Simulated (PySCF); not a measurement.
## Geometry relaxation of C3H6O3S

System: C3H6O3S, SMILES O=S1OCCCO1.
Method: PBE0-D3(BJ)/def2-SVP geometry optimisation from a GFN2-xTB Hessian, gas phase (PySCF 2.14.0).

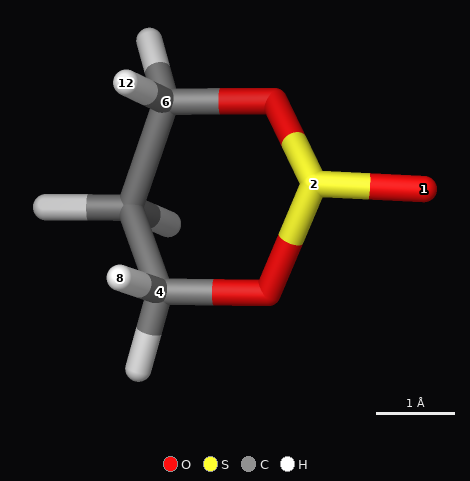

Figure 1. The structure as given in the input (stick view, seen at a tilt; atoms are numbered from 1 in the order of the input).

## Input
```
{"job": {"kind": "geom", "xc": "PBE0", "basis": "def2-SVP", "d3": "d3bj", "grid": 1, "maxiter": 40}, "charge": 0, "multiplicity": 1}
O      3.129109    -0.298891    -0.404826
S      1.914606    -0.239197     0.329562
O      0.876169    -1.333607    -0.393121
C     -0.456780    -1.217015     0.040436
C     -1.037442     0.145203    -0.341830
C     -0.189303     1.255505     0.279978
O      1.146753     1.167005    -0.150479
H     -0.507600    -1.352613     1.131115
H     -1.014414    -2.027387    -0.437001
H     -2.067689     0.223414     0.002465
H     -1.012832     0.247673    -1.427791
H     -0.232699     1.189151     1.377305
H     -0.552266     2.241245    -0.023541
```

The first line tells a small driver script what to run in PySCF; the rest is the geometry in Å.

Launched with:
```bash
OMP_NUM_THREADS=1 python <driver script> task.json out
```

## Log
```
step      E/eV     max force
  0    -20159.16027   2.3615
  1    -20159.22143   0.4851
  2    -20159.22463   0.0555
  3    -20159.22471   0.0124
```

## Trajectory as extended XYZ (Å, eV, eV/Å), 4 frames, from step=0 to step=3
```
13
Properties=species:S:1:pos:R:3:forces:R:3 step=0 energy=-20159.16027
O     3.1291   -0.2989   -0.4048    1.6330  -0.0740  -1.2850
S     1.9146   -0.2392    0.3296   -1.7180   0.0270   1.6200
O     0.8762   -1.3336   -0.3931    0.5600   0.1920  -0.3660
C    -0.4568   -1.2170    0.0404   -0.4570   0.4790  -0.1050
C    -1.0374    0.1452   -0.3418    0.7310  -0.1210   0.4270
C    -0.1893    1.2555    0.2800   -0.5450  -0.3400  -0.1840
O     1.1468    1.1670   -0.1505    0.5070  -0.2150  -0.4070
H    -0.5076   -1.3526    1.1311   -0.1060  -0.0870   0.2660
H    -1.0144   -2.0274   -0.4370   -0.0470  -0.2200  -0.0260
H    -2.0677    0.2234    0.0025   -0.4020   0.0340   0.1040
H    -1.0128    0.2477   -1.4278   -0.0640   0.0410  -0.3440
H    -0.2327    1.1892    1.3773   -0.0920   0.0570   0.2820
H    -0.5523    2.2412   -0.0235    0.0000   0.2280   0.0170
13
Properties=species:S:1:pos:R:3:forces:R:3 step=1 energy=-20159.22143
O     3.1475   -0.3051   -0.4094   -0.2350   0.0080   0.2460
S     1.9168   -0.2418    0.3638    0.3730  -0.0070  -0.3100
O     0.8948   -1.3066   -0.3964   -0.1210  -0.1040   0.0300
C    -0.4607   -1.2117    0.0325    0.0260  -0.0870   0.0580
C    -1.0399    0.1440   -0.3269   -0.1080   0.0250  -0.1280
C    -0.1945    1.2535    0.2713    0.0420   0.0660   0.0740
O     1.1589    1.1415   -0.1602   -0.0750   0.1010   0.0520
H    -0.5275   -1.3836    1.1270    0.0110   0.0110  -0.0500
H    -0.9900   -2.0383   -0.4641    0.0060   0.0440   0.0140
H    -2.0790    0.2208    0.0373    0.0680  -0.0040  -0.0150
H    -1.0566    0.2522   -1.4250    0.0030  -0.0070   0.0740
H    -0.2456    1.2238    1.3796    0.0100  -0.0030  -0.0500
H    -0.5286    2.2519   -0.0473   -0.0010  -0.0420   0.0040
13
Properties=species:S:1:pos:R:3:forces:R:3 step=2 energy=-20159.22463
O     3.1494   -0.3031   -0.4141   -0.0540   0.0000   0.0130
S     1.9207   -0.2422    0.3536    0.0230  -0.0060  -0.0120
O     0.8903   -1.3148   -0.3968    0.0130   0.0110  -0.0010
C    -0.4620   -1.2120    0.0362    0.0130   0.0060  -0.0060
C    -1.0379    0.1444   -0.3324   -0.0140   0.0010   0.0120
C    -0.1959    1.2532    0.2753    0.0130  -0.0070  -0.0050
O     1.1570    1.1484   -0.1564    0.0060  -0.0070  -0.0060
H    -0.5252   -1.3742    1.1306   -0.0030   0.0000   0.0060
H    -0.9976   -2.0374   -0.4526   -0.0040  -0.0030  -0.0020
H    -2.0779    0.2221    0.0233    0.0060   0.0010   0.0010
H    -1.0431    0.2510   -1.4283   -0.0020   0.0010  -0.0030
H    -0.2473    1.2147    1.3816    0.0000  -0.0010   0.0040
H    -0.5350    2.2504   -0.0376    0.0020   0.0030  -0.0010
13
Properties=species:S:1:pos:R:3:forces:R:3 step=3 energy=-20159.22471
O     3.1480   -0.3037   -0.4113    0.0090  -0.0030  -0.0080
S     1.9198   -0.2414    0.3552   -0.0050   0.0010   0.0000
O     0.8913   -1.3139   -0.3961   -0.0030   0.0000   0.0000
C    -0.4614   -1.2122    0.0353   -0.0050   0.0000   0.0020
C    -1.0384    0.1443   -0.3315    0.0060   0.0000  -0.0010
C    -0.1949    1.2533    0.2742   -0.0030   0.0010  -0.0010
O     1.1574    1.1483   -0.1585    0.0010  -0.0060   0.0020
H    -0.5261   -1.3761    1.1296    0.0010   0.0000  -0.0010
H    -0.9961   -2.0371   -0.4555   -0.0010   0.0010   0.0020
H    -2.0772    0.2217    0.0270   -0.0010   0.0020   0.0020
H    -1.0466    0.2513   -1.4275   -0.0020   0.0010   0.0020
H    -0.2456    1.2156    1.3807    0.0020   0.0010   0.0010
H    -0.5343    2.2503   -0.0392    0.0010   0.0010   0.0010
```

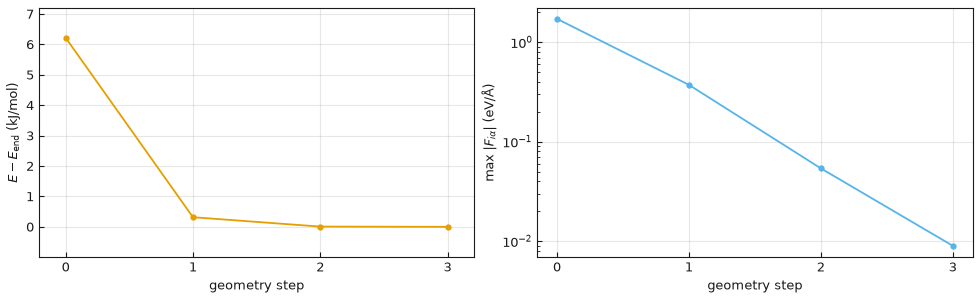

Figure 2. Progress of the relaxation, step by step (steps are counted from 0).

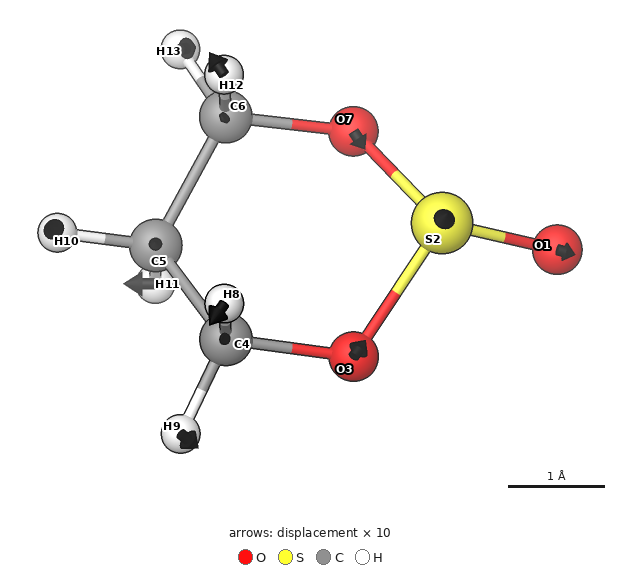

Figure 3. The starting structure with the displacements as black arrows, magnified 10 times (ball-and-stick view, seen at a tilt). The two geometries are laid on each other by the best rigid fit. Over 3 geometry steps the energy falls by 6.22 kJ/mol. The largest force component goes from 1.7 to 0.009 eV/Å. The atom that moves furthest after the best rigid fit is H11 (0.034 Å). Largest moves by element: H 0.034 Å, S 0.026 Å, O 0.025 Å, C 0.010 Å. Among the contacts that change: O1–S2 1.421 → 1.449 Å, C6–O7 1.407 → 1.424 Å, C4–C5 1.529 → 1.519 Å, C4–H8 1.100 → 1.108 Å. (Atoms are counted from 1 in the order of the input.)

## Key numbers

| quantity | value |
| --- | --- |
| outcome | converged |
| total energy | −740.837850 hartree |
| hardware | 1 CPU thread, shared host |
| wall time | 31 s |
| peak memory | 0.51 GiB |

Hardware used: one thread of Arm Neoverse V1. The machine was shared with other jobs.
